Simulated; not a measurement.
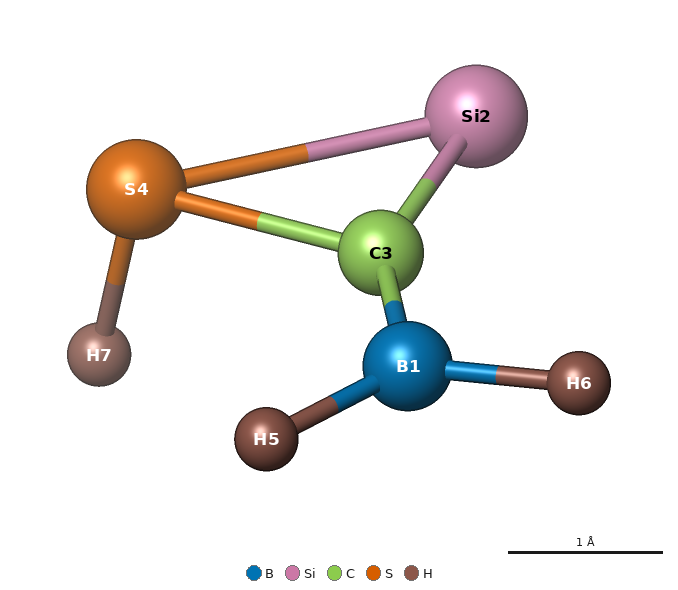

Numbered structure. The computed structure is the end point of a PBE0-D4/def2-TZVP optimisation. No frequency run is at hand to confirm it as a minimum.

What is the geometry at S4?

Answer. S4 has 3 neighbours (Si2 at 2.33, C3 at 1.83, H7 at 1.35 Å); the arrangement is trigonal pyramidal.

Describe the coordination of atom 1.

Answer. B1 has 3 neighbours (C3 at 1.49, H5 at 1.20, H6 at 1.20 Å); the arrangement is trigonal planar.

What is the dihedral angle S4–Si2–C3–B1?

Answer. 176° in size, that is anti.

Timing: the PBE0-D4/def2-TZVP run behind this (7 atoms in its input) needed 30 s of wall time on 2 threads of Arm Neoverse V2. The host was shared with other jobs. The program was a development build.
